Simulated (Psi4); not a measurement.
# C2H7N (ethanamine): r2SCAN/cc-pVDZ

Aim: the vertical singlet–triplet gap of C2H7N (ethanamine) at r2SCAN/cc-pVDZ, from 2 runs. Input form: a Python script.

The calculation is run with Psi4 1.11.

2 further runs of the same task are left out: 2 set aside as unsound or not needed.

### Step 1. The system as given

The species is C2H7N (10 atoms), meant as a singlet with charge 0. SMILES: `CCN`. The coordinates come from a PBE0-D4/def2-TZVP relaxation. This is one conformer, not always the lowest.

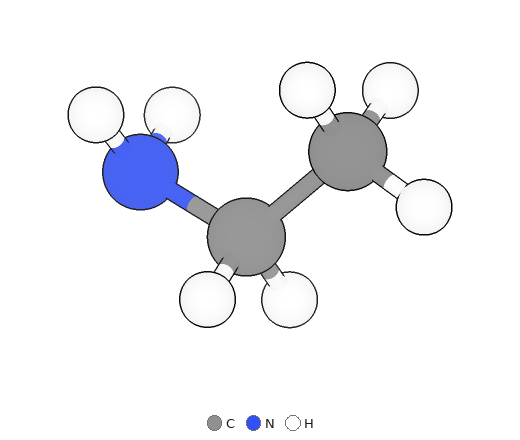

Viewed from a chosen angle; carbon grey, nitrogen blue, hydrogen white.

### Step 2. Energy and forces at r2SCAN/cc-pVDZ

run.py reads:

```python
import psi4

psi4.set_memory('1600 MB')
psi4.set_num_threads(1)
psi4.core.set_output_file('psi4.out', False)

molecule = psi4.geometry("""
C     -0.786000     0.493000    -0.521100
C      0.079100    -0.652700    -0.018000
N      1.196800    -0.274900     0.831400
H     -1.603400     0.130900    -1.151600
H     -0.194800     1.198600    -1.112400
H     -1.227000     1.045500     0.313900
H      0.480900    -1.211500    -0.869300
H     -0.539300    -1.362800     0.540400
H      0.864200     0.221000     1.650200
H      1.812700     0.361800     0.339500
symmetry c1
no_reorient
no_com
""")

psi4.set_options({
    'basis': 'cc-pVDZ',
    'puream': True,
    'e_convergence': 1e-09,
    'd_convergence': 1e-08,
    'scf_type': 'pk',
    'dft_radial_points': 99,
    'dft_spherical_points': 590,
})

e = psi4.gradient('r2scan')
print('gradient / Eh bohr^-1')
print(e.np.round(6))
```

Command:

```sh
python run.py
```

psi4.out:

```text
[...]
  Running in c1 symmetry.
[...]
  Nuclear repulsion =   83.057808047011150
[...]
  Multiplicity = 1
[...]
  Nalpha       = 13
  Nbeta        = 13
[...]
    Number of basis functions: 77
[...]
   @RKS iter   1:  -134.69428194073794   -1.14393e-01   1.13770e-02 DIIS/ADIIS
[...]
   @RKS iter  11:  -135.08918341554289   -2.33058e-12   3.80344e-09 DIIS
[...]
    Orbital Energies [Eh]
    ---------------------
    Doubly Occupied:
       1A    -14.143164     2A    -10.061247     3A    -10.031694
       4A     -0.841099     5A     -0.691313     6A     -0.571965
       7A     -0.458443     8A     -0.402904     9A     -0.374459
      10A     -0.370901    11A     -0.324746    12A     -0.300841
      13A     -0.194368
[...]
  @RKS Final Energy:  -135.08918341554289
   => Energetics <=
    Nuclear Repulsion Energy =             83.0578080470111502
    One-Electron Energy =                -345.4726287546481558
    Two-Electron Energy =                 147.6566063129457120
    DFT Exchange-Correlation Energy =     -20.3309690208516365
    Empirical Dispersion Energy =           0.0000000000000000
    VV10 Nonlocal Energy =                  0.0000000000000000
    Total Energy =                       -135.0891834155428910
[...]
 Multipole Moments:
 ------------------------------------------------------------------------------------
     Multipole            Electronic (a.u.)      Nuclear  (a.u.)        Total (a.u.)
 ------------------------------------------------------------------------------------
 L = 1.  Multiply by 2.5417464519 to convert [e a0] to [Debye]
 Dipole X            :         -7.2297389            7.0477336           -0.1820053
 Dipole Y            :          5.1294903           -4.7224256            0.4070647
 Dipole Z            :         -4.4265769            4.3386222           -0.0879547
 Magnitude           :                                                    0.4544928
[...]
  -Total Gradient:
     Atom            X                  Y                   Z
    ------   -----------------  -----------------  -----------------
       1       -0.000901597270     0.002461171958    -0.000363449051
       2       -0.001125652386    -0.004898092246    -0.001352586587
       3       -0.003583945246     0.012007351223    -0.001435823982
       4        0.004962985622     0.001585488294     0.003755067541
       5       -0.003328907360    -0.004190591447     0.003370809810
       6        0.002557289208    -0.003327427554    -0.004754866281
       7       -0.002367171122     0.003442555595     0.005123109898
       8        0.003716205650     0.004335340945    -0.003293150771
       9        0.002949450022    -0.005258220894    -0.004524910953
      10       -0.002869510265    -0.006188764486     0.003479203550
[...]
```

On the terminal:

```text
gradient / Eh bohr^-1
[[-0.000902  0.002461 -0.000363]
 [-0.001126 -0.004898 -0.001353]
 [-0.003584  0.012007 -0.001436]
 [ 0.004963  0.001585  0.003755]
 [-0.003329 -0.004191  0.003371]
 [ 0.002557 -0.003327 -0.004755]
 [-0.002367  0.003443  0.005123]
 [ 0.003716  0.004335 -0.003293]
 [ 0.002949 -0.005258 -0.004525]
 [-0.00287  -0.006189  0.003479]]
```

Run time: 45 s. Hardware: 1 thread of AMD EPYC 9R14 (Zen 4), shared host; peak memory 1.1 GiB.

### Step 3. The triplet: a single-point energy at U-r2SCAN/cc-pVDZ

calc.py reads:

```python
import psi4

psi4.set_memory('1600 MB')
psi4.set_num_threads(1)
psi4.set_output_file('output.dat', False)

m = psi4.geometry("""
0 3
C     -0.786000     0.493000    -0.521100
C      0.079100    -0.652700    -0.018000
N      1.196800    -0.274900     0.831400
H     -1.603400     0.130900    -1.151600
H     -0.194800     1.198600    -1.112400
H     -1.227000     1.045500     0.313900
H      0.480900    -1.211500    -0.869300
H     -0.539300    -1.362800     0.540400
H      0.864200     0.221000     1.650200
H      1.812700     0.361800     0.339500
units angstrom
symmetry c1
no_reorient
no_com
""")

psi4.set_options({
    'reference': 'uks',
    'puream': True,
    'e_convergence': 1e-09,
    'd_convergence': 1e-08,
    'scf_type': 'pk',
    'dft_radial_points': 99,
    'dft_spherical_points': 590,
    'maxiter': 200,
})

e, wfn = psi4.energy("r2scan/cc-pVDZ", return_wfn=True)
psi4.oeprop(wfn, "LOWDIN_CHARGES", "DIPOLE", "WIBERG_LOWDIN_INDICES")
print(f'total energy {e:.8f} hartree = {e * 27.211386:.5f} eV')
```

Command:

```sh
python calc.py
```

output.dat:

```text
[...]
  Running in c1 symmetry.
[...]
  Nuclear repulsion =   83.057808047011150
[...]
  Multiplicity = 3
[...]
  Nalpha       = 14
  Nbeta        = 12
[...]
    Number of basis functions: 77
[...]
   @UKS iter   1:  -134.50760690131997    7.22819e-02   9.94254e-03 DIIS/ADIIS
[...]
   @UKS iter  15:  -134.85405018791991   -1.08002e-12   2.96731e-09 DIIS
[...]
   @S^2 Observed:                2.005042177E+00
[...]
    Orbital Energies [Eh]
    ---------------------
    Alpha Occupied:
       1A    -14.278850     2A    -10.111865     3A    -10.069637
       4A     -0.946220     5A     -0.742657     6A     -0.622490
       7A     -0.532615     8A     -0.470042     9A     -0.453917
      10A     -0.416545    11A     -0.368110    12A     -0.340761
      13A     -0.335877    14A     -0.009508
    Alpha Virtual:
      15A      0.045664    16A      0.062961    17A      0.093421
      18A      0.113282    19A      0.113720    20A      0.140579
      21A      0.156348    22A      0.196881    23A      0.389078
      24A      0.407149    25A      0.417174    26A      0.437559
[...]
  @UKS Final Energy:  -134.85405018791991
   => Energetics <=
    Nuclear Repulsion Energy =             83.0578080470111502
    One-Electron Energy =                -343.7794323207272100
    Two-Electron Energy =                 146.0863516117413496
    DFT Exchange-Correlation Energy =     -20.2187775259451641
    Empirical Dispersion Energy =           0.0000000000000000
    VV10 Nonlocal Energy =                  0.0000000000000000
    Total Energy =                       -134.8540501879199098
[...]
 Multipole Moments:
 ------------------------------------------------------------------------------------
     Multipole            Electronic (a.u.)      Nuclear  (a.u.)        Total (a.u.)
 ------------------------------------------------------------------------------------
 L = 1.  Multiply by 2.5417464519 to convert [e a0] to [Debye]
 Dipole X            :         -7.6238170            7.0477336           -0.5760834
 Dipole Y            :          4.1556124           -4.7224256           -0.5668132
 Dipole Z            :         -4.8172989            4.3386222           -0.4786767
 Magnitude           :                                                    0.9392980
[...]
```

On the terminal:

```text
total energy -134.85405019 hartree = -3669.56561 eV
```

It took 81 s on 1 thread of AMD EPYC 9R14 (Zen 4), shared host; peak memory 1.1 GiB.

### Step 4. What came out

Level: r2SCAN/cc-pVDZ.

| quantity | value |
| --- | --- |
| singlet: total energy | -135.08918 Eh |
| singlet: dipole moment | 1.16 D |
| singlet: HOMO energy | -5.29 eV |
| singlet: LUMO energy | 1.76 eV |
| singlet: HOMO–LUMO gap | 7.05 eV |
| singlet: largest force on an atom | 0.649 eV/Å |
| triplet: total energy | -134.85405 Eh |
| triplet: dipole moment | 2.39 D |
| triplet: HOMO energy (highest over α and β) | -0.26 eV |
| triplet: ⟨S²⟩ | 2.005 |
| vertical energy of the triplet above the singlet | 6.398 eV |

In words: At this shape the triplet lies 6.40 eV (617 kJ/mol) above the singlet. The largest force (singlet) is 0.65 eV/Å: the shape isn't a stationary point for this species at this level.
